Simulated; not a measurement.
# Al3CrB: what a guessed cell relaxes into, part 2 of 3

Where does this trial cell of Al3CrB go when cell and atoms are let free?

DFT PBE, scalar-relativistic, plane waves, PAW. The steps go on from the part before.

### Step 3. A loose first relaxation

input.yaml reads:

```yaml
crystal:
  lattice:
    - [2.57732627, -2.75751054, 0.0]
    - [2.57732627, 2.75751054, 0.0]
    - [0.0, 0.0, 5.5690975]
  atoms:
    - { symbol: Al, position: [0.0, 0.0, 0.34704422] }
    - { symbol: Al, position: [0.0, 0.0, 0.65295578] }
    - { symbol: Al, position: [0.0, 0.0, 0.0] }
    - { symbol: Cr, position: [0.5, 0.5, 0.0], spin: 3.0 }
    - { symbol: B, position: [0.5, 0.5, 0.5] }
basis:
  ecutwfc: 420
kpoints:
  mp_grid: { grid: [4, 4, 4] }
hamiltonian:
  xc: pbe
scf:
  occupations: { method: gaussian, width: 0.1 }
  lower_state_search: "off"
output:
  forces: true
  stress: true
  eigenvalues: true
  populations: true
magnetization:
  spin_polarized: true
relax:
  adjacent_minimum: "off"
  f_tol: 0.04
  max_steps: 70
  cell: { stress_tol: 0.4 }
```

Command:

```bash
dft run input.yaml --threads 1 --pin off --max-ram 2560MiB --backend cpu --events-out ev --progress --plain --runs-dir out
```

What it wrote:

```text
Warning: RAYON_NUM_THREADS=1 ignored (pool sized by the plan → 1); use --threads N
Engine: dft, x86_64-unknown-linux-gnu
Pseudopotentials: kind: paw
Pseudopotential: Al, paw, valence charge 3, recommended cutoff 420 eV (normal), Al.paw
Pseudopotential: Cr, paw, valence charge 14, recommended cutoff 420 eV (normal), Cr.paw
Pseudopotential: B, paw, valence charge 3, recommended cutoff 420 eV (normal), B.paw
Functional definition: PBE
  parameter kappa = 0.804
  parameter beta = 0.06672455060314922
  exchange = pbe_x(kappa = kappa, mu = beta*pi^2/3)
  correlation = pbe_c(beta = beta)
Crystal: 5 atoms, lattice volume = 79.159 Å³
Basis set: ecut = 420 eV, 1555 PW (Γ), exchange–correlation on 54×54×80 points (8 copies of the dense FFT grid, shifted against one another)
Bands: 20, of which v1, the nominal top of the filled ones, is band 13 counted from 1 (12 counted from 0)
Symmetry: 8 space group operations
Space group: Cmmm (ITA 65), of the structure as read, at distance tolerance 4.3e-5 Å
Magnetic group: BNS 65.481 (UNI 579), of the structure as read, at distance tolerance 4.3e-5 Å
k-points: 21 of 64
Non-local potential: Al, projectors of the file, l = 0: 2, l = 1: 2, l = 2: 1
Non-local potential: Cr, projectors of the file, l = 0: 3, l = 1: 2, l = 2: 3, l = 3: 1
Non-local potential: B, projectors of the file, l = 0: 2, l = 1: 2, l = 2: 1
PAW form: soft (Blöchl's): semilocal exchange-correlation on the pseudo side does not see the compensation charge
PAW one-centre angular grid: Al, 110 points (default); XC on 64 Gauss nodes
PAW one-centre angular grid: Cr, 590 points (default); XC on 64 Gauss nodes
PAW one-centre angular grid: B, 110 points (default); XC on 64 Gauss nodes
Initial density: superposition of atomic densities (chi_scale 0.1, normalization cell)
Starting moments: Σ|m| = 3 μB on 1 of 5 sites
Initial wavefunctions: pseudopotential atomic-orbital guess
Functional: x = pbe(κ = 0.804, μ = 0.2195149727645171), c = pbe(β = 0.06672455060314922)
SCF iter   1: F=—  HF=-5137.357328 eV  |F-HF|=—  |Δ(HF+E_count)|=         —  Δρ=1.93e-1 (↑1.93e-1 ↓5.85e-2)  dr2=7.86e1  dr2_m=3.89e0  M=0.462 μB ∫|m|=0.889 μB  β_m=0.30  ethr=3.10e-3  ⟨swp⟩=6.5  Hψ=4626  notcnv=0
preconditioner: auto → Kerker (q_TF=auto, 2.266 Å⁻¹)  [metal: Δε(μ)=0.004 eV  Ē_g=6.618 eV  σ=0.100 eV  W_gap=0.02  n_scr=16 (ndim 8)  ℏωp=17.7 eV  f_vac=0.000  D(μ)=3.18/eV (n_scr^D=28)]
spin=Collinear: Kerker preconditioning applied to the charge; magnetization (m = ρ↑ − ρ↓) channel mixes plain (no charge-response kernel on spin).
SCF iter   2: F=—  HF=-5134.957747 eV  |F-HF|=—  |Δ(HF+E_count)|=    2.40e0  Δρ=1.24e-1 (↑1.24e-1 ↓9.98e-2)  dr2=4.99e1  dr2_m=1.58e-1  M=2.497 μB ∫|m|=2.841 μB  β_m=0.30  ethr=3.10e-3  ⟨swp⟩=4.0  Hψ=2519  notcnv=0  defer=79
SCF iter   3: F=—  HF=-5131.461459 eV  |F-HF|=—  |Δ(HF+E_count)|=    3.50e0  Δρ=1.91e-2 (↑1.61e-2 ↓1.91e-2)  dr2=1.27e0  dr2_m=1.92e-2  M=2.400 μB ∫|m|=2.947 μB  β_m=0.30  ethr=3.10e-3  ⟨swp⟩=3.1  Hψ=2146  notcnv=0  defer=65
Mixer restart at iter 3: flushing history
spin-set hold released at iteration 3 (the charge has settled, or the pull on large starting moments outlasts its swing): the magnetisation degrees of freedom join the quasi-Newton model from the next iteration; the mixer history was flushed
SCF iter   4: F=—  HF=-5131.354778 eV  |F-HF|=—  |Δ(HF+E_count)|=   1.07e-1  Δρ=2.53e-2 (↑2.53e-2 ↓1.12e-2)  dr2=7.22e-1  dr2_m=1.18e-1  M=2.623 μB ∫|m|=3.229 μB  β_m=0.32  ethr=3.10e-3  ⟨swp⟩=2.1  Hψ=1340  notcnv=0  defer=62
SCF iter   5: F=—  HF=-5131.319938 eV  |F-HF|=—  |Δ(HF+E_count)|=   3.48e-2  Δρ=1.14e-2 (↑8.13e-3 ↓1.14e-2)  dr2=3.49e-1  dr2_m=9.86e-3  M=2.449 μB ∫|m|=3.107 μB  β_m=0.19  ethr=2.78e-3  ⟨swp⟩=2.0  Hψ=1118  notcnv=0  defer=64
SCF iter   6: F=—  HF=-5131.296256 eV  |F-HF|=—  |Δ(HF+E_count)|=   2.37e-2  Δρ=6.47e-3 (↑6.47e-3 ↓5.81e-3)  dr2=5.00e-2  dr2_m=1.48e-2  M=2.510 μB ∫|m|=3.256 μB  β_m=0.58  ethr=1.34e-3  ⟨swp⟩=2.0  Hψ=1209  notcnv=0  defer=66
SCF iter   7: F=—  HF=-5131.307587 eV  |F-HF|=—  |Δ(HF+E_count)|=   1.13e-2  Δρ=3.17e-3 (↑3.17e-3 ↓9.02e-4)  dr2=8.28e-3  dr2_m=2.74e-3  M=2.542 μB ∫|m|=3.421 μB  β_m=0.61  ethr=1.92e-4  ⟨swp⟩=2.3  Hψ=1415  notcnv=0  defer=66
SCF iter   8: F=—  HF=-5131.307720 eV  |F-HF|=—  |Δ(HF+E_count)|=   1.33e-4  Δρ=1.13e-3 (↑1.13e-3 ↓8.87e-4)  dr2=3.02e-4  dr2_m=6.66e-4  M=2.555 μB ∫|m|=3.434 μB  β_m=0.81  ethr=3.19e-5  ⟨swp⟩=1.4  Hψ=829  notcnv=0  defer=64
SCF iter   9: F=—  HF=-5131.308173 eV  |F-HF|=—  |Δ(HF+E_count)|=   4.53e-4  Δρ=3.19e-4 (↑3.19e-4 ↓1.67e-4)  dr2=2.40e-4  dr2_m=1.04e-5  M=2.581 μB ∫|m|=3.457 μB  β_m=0.76  ethr=1.16e-6  ⟨swp⟩=2.0  Hψ=1326  notcnv=0  defer=64
SCF iter  10: F=—  HF=-5131.308172 eV  |F-HF|=—  |Δ(HF+E_count)|=   5.82e-7  Δρ=2.57e-4 (↑2.57e-4 ↓4.97e-5)  dr2=6.57e-5  dr2_m=1.13e-5  M=2.584 μB ∫|m|=3.462 μB  β_m=0.88  ethr=9.21e-7  ⟨swp⟩=2.0  Hψ=950  notcnv=0  defer=64
SCF iter  11: F=—  HF=-5131.308173 eV  |F-HF|=—  |Δ(HF+E_count)|=   9.87e-7  Δρ=1.32e-4 (↑1.32e-4 ↓2.97e-5)  dr2=1.54e-5  dr2_m=3.37e-6  M=2.584 μB ∫|m|=3.463 μB  β_m=0.79  ethr=2.53e-7  ⟨swp⟩=1.2  Hψ=826  notcnv=0  defer=64
SCF iter  12: F=—  HF=-5131.308173 eV  |F-HF|=—  |Δ(HF+E_count)|=   1.82e-7  Δρ=2.28e-5 (↑2.28e-5 ↓1.44e-5)  dr2=3.26e-7  dr2_m=1.93e-7  M=2.585 μB ∫|m|=3.464 μB  β_m=0.90  ethr=5.92e-8  ⟨swp⟩=2.2  Hψ=995  notcnv=0  defer=64
SCF iter  13: F=—  HF=-5131.308173 eV  |F-HF|=—  |Δ(HF+E_count)|=   1.97e-7  Δρ=1.22e-5 (↑1.22e-5 ↓3.87e-6)  dr2=1.27e-7  dr2_m=3.39e-8  M=2.585 μB ∫|m|=3.464 μB  β_m=0.95  ethr=3.85e-10  ⟨swp⟩=9.0  Hψ=3840  notcnv=0
iter 14 did not close the SCF: its close was put off until two iterations running show no level that it waits for move by more than its bar (scf_convergence_deferred on its scf_iter line)
SCF iter  14: F=-5131.308173 eV  HF=-5131.308173 eV  |F-HF|=8.56e-10  |Δ(HF+E_count)|=   1.60e-8  Δρ=8.75e-7 (↑7.69e-7 ↓8.75e-7)  dr2=2.15e-9  dr2_m=1.19e-10  M=2.586 μB ∫|m|=3.465 μB  β_m=0.97  ethr=3.85e-10  ⟨swp⟩=4.0  Hψ=2727  notcnv=0
iter 15 did not close the SCF: its close was put off until two iterations running show no level that it waits for move by more than its bar (scf_convergence_deferred on its scf_iter line)
SCF iter  15: F=-5131.308173 eV  HF=-5131.308173 eV  |F-HF|=2.51e-10  |Δ(HF+E_count)|=  5.05e-10  Δρ=5.21e-7 (↑5.21e-7 ↓2.14e-7)  dr2=3.26e-10  dr2_m=5.42e-11  M=2.586 μB ∫|m|=3.465 μB  β_m=0.96  ethr=8.28e-12  ⟨swp⟩=1.1  Hψ=2128  notcnv=0
SCF iter  16: F=-5131.308173 eV  HF=-5131.308173 eV  |F-HF|=1.09e-11  |Δ(HF+E_count)|=  1.82e-12  Δρ=7.04e-8 (↑7.04e-8 ↓5.64e-8)  dr2=1.78e-11  dr2_m=3.67e-13  M=2.586 μB ∫|m|=3.465 μB  ethr=1.25e-12  ⟨swp⟩=1.0  Hψ=2257  notcnv=0
SCF 1 converged in 16 iterations: F = -5131.308173 eV  dr2 = 1.78e-11
relax step   1: F+E_penalty+E_count = -5131.30817338 eV  Δ(F+E_penalty+E_count) = +0.000e0 eV  max|allowed force component| = 1.113e1 eV/Å  Δτ_max = 0.0000 Å  P = +35.260 GPa  Ω = 79.159 Å³  (16 SCF iters, dr2 threshold 1.00e-7 eV, accepted)
[... from here on, the SCF cycles and remarks between the steps are left out ...]
relax step   2: F+E_penalty+E_count = -5134.94285545 eV  Δ(F+E_penalty+E_count) = -3.635e0 eV  max|allowed force component| = 3.984e0 eV/Å  Δτ_max = 0.0429 Å  P = +22.710 GPa  Ω = 81.602 Å³  energy of the carried Pulay correction = -9.459e-4 eV  (11 SCF iters, dr2 threshold 5.00e-7 eV, accepted)
relax step   3: F+E_penalty+E_count = -5137.19186054 eV  Δ(F+E_penalty+E_count) = -2.249e0 eV  max|allowed force component| = 1.494e0 eV/Å  Δτ_max = 0.0180 Å  P = +13.802 GPa  Ω = 83.299 Å³  energy of the carried Pulay correction = -1.587e-3 eV  (11 SCF iters, dr2 threshold 5.00e-7 eV, accepted)
relax step   4: F+E_penalty+E_count = -5138.78337882 eV  Δ(F+E_penalty+E_count) = -1.592e0 eV  max|allowed force component| = 4.279e-1 eV/Å  Δτ_max = 0.0099 Å  P = +6.835 GPa  Ω = 83.847 Å³  energy of the carried Pulay correction = -1.790e-3 eV  (10 SCF iters, dr2 threshold 5.00e-7 eV, accepted)
relax step   5: F+E_penalty+E_count = -5139.96388442 eV  Δ(F+E_penalty+E_count) = -1.181e0 eV  max|allowed force component| = 2.527e-2 eV/Å  Δτ_max = 0.0046 Å  P = +2.133 GPa  Ω = 82.156 Å³  energy of the carried Pulay correction = -1.156e-3 eV  (11 SCF iters, dr2 threshold 5.00e-7 eV, accepted)
relax step   6: F+E_penalty+E_count = -5140.70355522 eV  Δ(F+E_penalty+E_count) = -7.397e-1 eV  max|allowed force component| = 2.363e-1 eV/Å  Δτ_max = 0.0004 Å  P = +2.216 GPa  Ω = 77.911 Å³  energy of the carried Pulay correction = +4.948e-4 eV  (11 SCF iters, dr2 threshold 5.00e-7 eV, accepted)
relax step   7: F+E_penalty+E_count = -5140.94620206 eV  Δ(F+E_penalty+E_count) = -2.426e-1 eV  max|allowed force component| = 2.649e-1 eV/Å  Δτ_max = 0.0151 Å  P = -1.148 GPa  Ω = 79.784 Å³  energy of the carried Pulay correction = -2.449e-4 eV  (12 SCF iters, dr2 threshold 5.00e-7 eV, accepted)
relax step   8: F+E_penalty+E_count = -5141.03824363 eV  Δ(F+E_penalty+E_count) = -9.204e-2 eV  max|allowed force component| = 2.237e-1 eV/Å  Δτ_max = 0.0229 Å  P = -2.349 GPa  Ω = 79.531 Å³  energy of the carried Pulay correction = -1.459e-4 eV  (10 SCF iters, dr2 threshold 5.00e-7 eV, accepted)
relax step   9: F+E_penalty+E_count = -5141.05443828 eV  Δ(F+E_penalty+E_count) = -1.619e-2 eV  max|allowed force component| = 1.200e-1 eV/Å  Δτ_max = 0.0108 Å  P = +0.517 GPa  Ω = 77.120 Å³  energy of the carried Pulay correction = +8.125e-4 eV  (7 SCF iters, dr2 threshold 5.00e-7 eV, accepted)
relax step  10: F+E_penalty+E_count = -5141.05621898 eV  Δ(F+E_penalty+E_count) = -1.781e-3 eV  max|allowed force component| = 6.580e-3 eV/Å  Δτ_max = 0.0029 Å  P = -0.030 GPa  Ω = 77.629 Å³  energy of the carried Pulay correction = +6.077e-4 eV  (6 SCF iters, dr2 threshold 5.00e-7 eV, accepted)
relax step  11: F+E_penalty+E_count = -5141.26352487 eV  Δ(F+E_penalty+E_count) = -2.073e-1 eV  max|allowed force component| = 2.183e-2 eV/Å  Δτ_max = 0.0000 Å  P = +2.462 GPa  Ω = 77.629 Å³  stress off target by 6.66e0 GPa  SCF on the basis re-selected at this cell (its energy is not comparable with the rows above)  (9 SCF iters)
relax step  12: F+E_penalty+E_count = -5141.31593703 eV  Δ(F+E_penalty+E_count) = -5.241e-2 eV  max|allowed force component| = 1.671e-1 eV/Å  Δτ_max = 0.0054 Å  P = +1.070 GPa  Ω = 79.143 Å³  energy of the carried Pulay correction = -6.635e-4 eV  (7 SCF iters, dr2 threshold 5.00e-7 eV, accepted)
relax step  13: F+E_penalty+E_count = -5141.32016941 eV  Δ(F+E_penalty+E_count) = -4.232e-3 eV  max|allowed force component| = 2.056e-1 eV/Å  Δτ_max = 0.0190 Å  P = -0.423 GPa  Ω = 81.148 Å³  energy of the carried Pulay correction = -1.529e-3 eV  (7 SCF iters, dr2 threshold 5.00e-7 eV, accepted)
relax step  14: F+E_penalty+E_count = -5141.32378338 eV  Δ(F+E_penalty+E_count) = -3.614e-3 eV  max|allowed force component| = 1.843e-3 eV/Å  Δτ_max = 0.0091 Å  P = -0.020 GPa  Ω = 80.560 Å³  energy of the carried Pulay correction = -1.276e-3 eV  (6 SCF iters, dr2 threshold 5.00e-7 eV, accepted)
relax step  15: F+E_penalty+E_count = -5141.32573066 eV  Δ(F+E_penalty+E_count) = -1.947e-3 eV  max|allowed force component| = 2.157e-3 eV/Å  Δτ_max = 0.0000 Å  P = +0.016 GPa  Ω = 80.560 Å³  stress off target by 3.06e-2 GPa  SCF on the basis re-selected at this cell (its energy is not comparable with the rows above)  (6 SCF iters)
basis re-selected at this cell: Δ(F+E_penalty+E_count) = -1.947e-3 eV, ΔP = +0.036 GPa vs the last step (what re-selecting the basis moved, of the pressure what is left beyond the Pulay correction that the steps carried, after the strain that the cell walked since its last selection, with what the two solves' SCF thresholds leave and, on support functions, any second-order correction that the steps lacked; it is no measure of the basis error at this ecutwfc). The dense FFT grid was sized anew with the basis: this SCF ran on 24×24×54 points, the steps before it on 24×24×50, so part of this shift can come from that change (see relax.cell in the input reference). This SCF's stress stands 3.06e-2 GPa from its target on what of the cell is left free (relax.cell.stress_tol is 4.00e-1 GPa) and its largest allowed force component is 2.16e-3 eV/Å (relax.f_tol is 4.00e-2 eV/Å): within both
SCF converged after 6 iterations
Magnetization: 2.4155 μB (14.2077 up, 11.7923 down)
Absolute magnetization: 2.5887 μB (∫|ρ↑−ρ↓|, with the PAW one-centre terms)
Spin contamination: 0.1063 ħ² per cell (⟨S²⟩ above its minimum at these occupations)
Per-site moments (μB) at R_I (Å): [(0.013255962923727665, 1.049152233466781), (0.013255962923727722, 1.049152233466781), (-0.03619689955042737, 0.9450263231535763), (1.9604295377846461, 0.9450263231535763), (0.03610791663304892, 1.0808583874403952)]
Free energy (F): -5141.325731 eV
Harris-Foulkes:  -5141.325731 eV  (|F-HF|=3.35e-10)
Internal energy: -5141.312929 eV  (E = F + TS)
E sigma→0 (E₀):  -5141.319330 eV
Entropy (-TS):   -0.012801 eV (-2.560 meV/atom)
Fermi energy:    8.014380 eV
--- Per-component energies (eV) ---
  E_band       = -251.190986
  E_kinetic    = 451.561184
  E_local      = -2731.705721  (includes V_loc(G=0)·N_el)
  E_nonlocal   = 130.309615
  E_hartree    = 1228.165927
  E_xc         = -286.099564
  E_vxc        = -296.571756  (∫ρ·V_xc dr)
  E_paw        = -2680.707005  (= ΣΔE_a)
  E_vpaw       = -261.115366  (= ΣTr[D̂ρ^β])
  E_aug_tail   = 0.000364  (compensation charges beyond the density's cutoff)
  E_ewald      = -1252.837730
  E_smearing   = -0.012801  (= −TS)
  E_closure    = 0.000000  (closes the sum)
  Σ components = -5141.325731   (vs F -5141.325731, Δ=0.00e0)
--- Forces (eV/Å), atoms counted from 1 ---
  atom   1  Al    -0.00000000     0.00000000     0.00215667
  atom   2  Al     0.00000000    -0.00000000    -0.00215667
  atom   3  Al     0.00000000     0.00000000     0.00000000
  atom   4  Cr     0.00000000    -0.00000000     0.00000000
  atom   5  B      0.00000000     0.00000000     0.00000000
  max |Σ_I F_I| component: 3.88e-31 eV/Å
--- Stress (GPa, compression-positive) ---
        0.017657      -0.000000       0.000000
       -0.000000       0.030626       0.000000
        0.000000       0.000000       0.000348
  P = ⅓ Tr σ = 0.0162 GPa (0.162 kbar)
--- Band table (eV; the first three rows and the last of 42) ---
  k-point 0 ↑: bands = ["-63.9415", "-35.6784", "-35.1843", "-35.1842", "-2.6370", "-0.1968", "1.0341", "5.5827", "5.7229", "6.8108", "7.2331", "7.2518", "7.2527", "8.5101", "8.5129", "9.7689", "10.8779", "12.5088", "12.5096", "13.0933"]
  k-point 1 ↑: bands = ["-63.9415", "-35.6784", "-35.1843", "-35.1842", "-2.5704", "-0.6477", "1.8087", "4.7480", "5.5832", "7.1108", "7.2331", "7.2392", "7.2401", "8.5460", "8.5487", "10.4249", "10.9320", "12.2997", "12.3006", "13.0572"]
  k-point 2 ↑: bands = ["-63.9415", "-35.6784", "-35.1843", "-35.1842", "-2.4906", "-0.9595", "2.9813", "3.4476", "5.5836", "7.2270", "7.2274", "7.2279", "7.2331", "8.5823", "8.5850", "10.7156", "11.6495", "12.1318", "12.1327", "13.0227"]
  k-point 20 ↓: bands = ["-61.7418", "-33.4329", "-33.4325", "-32.7772", "3.1276", "3.3102", "4.0259", "4.0271", "4.2971", "6.1923", "6.1950", "7.5945", "7.7639", "7.7640", "7.8974", "8.6515", "9.9444", "10.0221", "10.1832", "10.1856"]
--- Relaxed structure (13 steps of the walk, 13 accepted, 2 SCFs on fresh bases) ---
  F+E_penalty+E_count = -5141.32573066 eV   max|allowed force component| = 2.157e-3 eV/Å   (the final SCF, on the basis selected at the relaxed cell)
  cell:  # Å, volume = 80.5599 Å³
    - [2.2915218226451666, -2.2909729046147302, -3.81747098335332e-17]
    - [2.2915218226451666, 2.2909729046147302, -3.817470983353319e-17]
    - [-8.248807439391643e-17, 1.395754522013122e-32, 7.672638002509647]
  atoms:
    - { symbol: Al, position: [7.670119929146025e-19, 7.670119929146033e-19, 0.33425522271303937] }
    - { symbol: Al, position: [-7.670119929146048e-19, -7.670119929146048e-19, 0.6657447772869606] }
    - { symbol: Al, position: [3.821403632042011e-35, 3.817567037764696e-35, -7.418412301374843e-68] }
    - { symbol: Cr, position: [0.5, 0.5, -7.703719777548943e-34] }
    - { symbol: B, position: [0.5, 0.5, 0.5] }
--- Löwdin populations: 5 sites ---
  site symbol       q [e]    m [muB]
     0     Al      2.5746     0.0236
     1     Al      2.5746     0.0236
     2     Al      3.2678    -0.1492
     3     Cr     13.7632     2.4345
     4      B      3.6330     0.0583
  spilling = 0.007185 (of n_electrons = 26.000000)
```

Wall time 41 s (1 thread of Intel Xeon 6975P-C (Granite Rapids), shared host); peak memory 0.44 GiB.

Relaxation path:

```csv
step,energy from step 1 (eV/cell),largest force component (eV/Å),pressure (GPa),volume (Å³)
1,0.0000,11.1285,35.26,79.16
2,-3.6347,3.9836,22.71,81.60
3,-5.8837,1.4945,13.80,83.30
4,-7.4752,0.4279,6.84,83.85
5,-8.6557,0.0253,2.13,82.16
6,-9.3954,0.2363,2.22,77.91
7,-9.6380,0.2649,-1.15,79.78
8,-9.7301,0.2237,-2.35,79.53
9,-9.7463,0.1200,0.52,77.12
10,-9.7480,0.0066,-0.03,77.63
11,-9.9554,0.0218,2.46,77.63
12,-10.0078,0.1671,1.07,79.14
13,-10.0120,0.2056,-0.42,81.15
14,-10.0156,0.0018,-0.02,80.56
15,-10.0176,0.0022,0.02,80.56
```

Step 1 is the start. Steps 11, 15 each repeat the geometry before them on a plane-wave basis chosen anew, so the energy can jump there without any move.

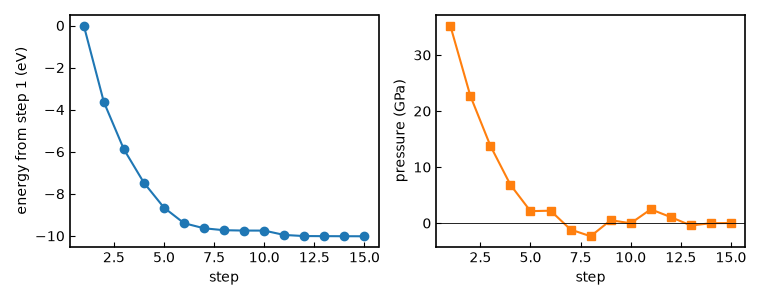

Energy and pressure along the relaxation.

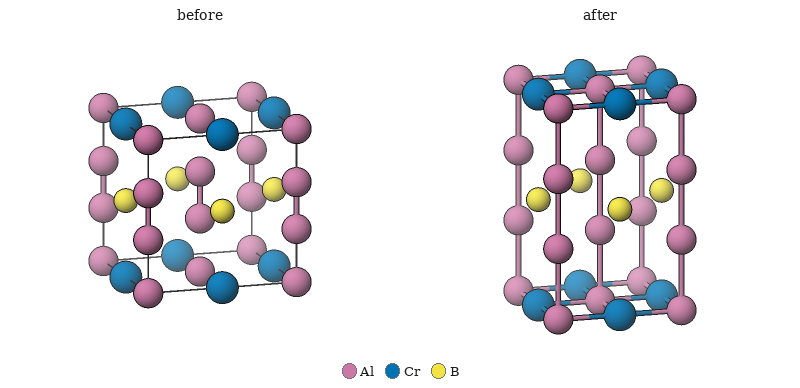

Before and after, at one scale.

Lengths and angles in the start's conventional setting:

|  | before | after | change |
| --- | --- | --- | --- |
| a (Å) | 5.155 | 4.583 | -11.1 % |
| b (Å) | 5.515 | 4.582 | -16.9 % |
| c (Å) | 5.569 | 7.673 | +37.8 % |
| volume (Å³/atom) | 15.83 | 16.11 | +1.8 % |
| shortest distance (Å) | 1.704 | 2.291 | +34.5 % |
| space group (0.01 Å) | Cmmm | P4/mmm | changed |

Forces and stress were held to the start's 8 operations: a distortion of lower symmetry was not tested.

Site by site:

```
atom  moment in the atom's sphere (μB)  Löwdin electrons
 Al1                              0.01              2.57
 Al2                              0.01              2.57
 Al3                             -0.04              3.27
 Cr4                              1.96             13.76
  B5                              0.04              3.63
```

The Löwdin counts miss 0.19 of the 26 electrons, which the atomic orbitals do not span, so they are no charges.

### Step 4. Another rough relaxation

The end of the coarse run is made exact in the group found at a tolerance of 0.06 Å and reduced to its primitive cell.

input.yaml reads:

```yaml
crystal:
  lattice:
    - [3.2403131196, 0.0, 0.0]
    - [0.0, 3.2403131196, 0.0]
    - [0.0, 0.0, 7.6726380025]
  atoms:
    - { symbol: Al, position: [0.0, 0.0, 0.3342552227] }
    - { symbol: Al, position: [0.0, 0.0, 0.6657447773] }
    - { symbol: Al, position: [0.0, 0.0, 0.0] }
    - { symbol: Cr, position: [0.5, 0.5, 0.0], spin: 2.16 }
    - { symbol: B, position: [0.5, 0.5, 0.5] }
basis:
  ecutwfc: 420
kpoints:
  mp_grid: { grid: [6, 6, 2] }
hamiltonian:
  xc: pbe
scf:
  occupations: { method: gaussian, width: 0.1 }
  lower_state_search: "off"
output:
  forces: true
  stress: true
  eigenvalues: true
  populations: true
magnetization:
  spin_polarized: true
relax:
  adjacent_minimum: "off"
  f_tol: 0.04
  max_steps: 70
  cell: { stress_tol: 0.4 }
```

Command:

```bash
dft run input.yaml --threads 1 --pin off --max-ram 2560MiB --backend cpu --events-out ev --progress --plain --runs-dir out
```

What it wrote, cut to the lines that bear on the results:

```text
[...]
relax step   4: F+E_penalty+E_count = -5141.25863526 eV  Δ(F+E_penalty+E_count) = -9.450e-5 eV  max|allowed force component| = 2.416e-2 eV/Å  Δτ_max = 0.0000 Å  P = +0.047 GPa  Ω = 80.664 Å³  stress off target by 1.97e-1 GPa  SCF on the basis re-selected at this cell (its energy is not [...]
SCF converged after 3 iterations
Magnetization: 2.1940 μB (14.0970 up, 11.9030 down)
[...]
    - { symbol: Cr, position: [0.49999999999999994, 0.49999999999999994, 1.3565530984870469e-19] }
    - { symbol: B, position: [0.49999999999999994, 0.49999999999999994, 0.4999999999999999] }
--- Löwdin populations: 5 sites ---
  site symbol       q [e]    m [muB]
     0     Al      2.6125    -0.0206
     1     Al      2.6125    -0.0206
     2     Al      3.2667    -0.1751
     3     Cr     13.7465     2.4054
     4      B      3.5802    -0.0042
  spilling = 0.006979 (of n_electrons = 26.000000)
```

Wall time 11 s (1 thread of Intel Xeon 6975P-C (Granite Rapids), shared host); peak memory 0.43 GiB.

By site:

```
atom  moment in the atom's sphere (μB)  Löwdin electrons
 Al1                              0.00              2.61
 Al2                              0.00              2.61
 Al3                             -0.04              3.27
 Cr4                              1.96             13.75
  B5                             -0.01              3.58
```

The Löwdin counts miss 0.18 of the 26 electrons, which the atomic orbitals do not span, so they are no charges.

[end of part 2 of 3]
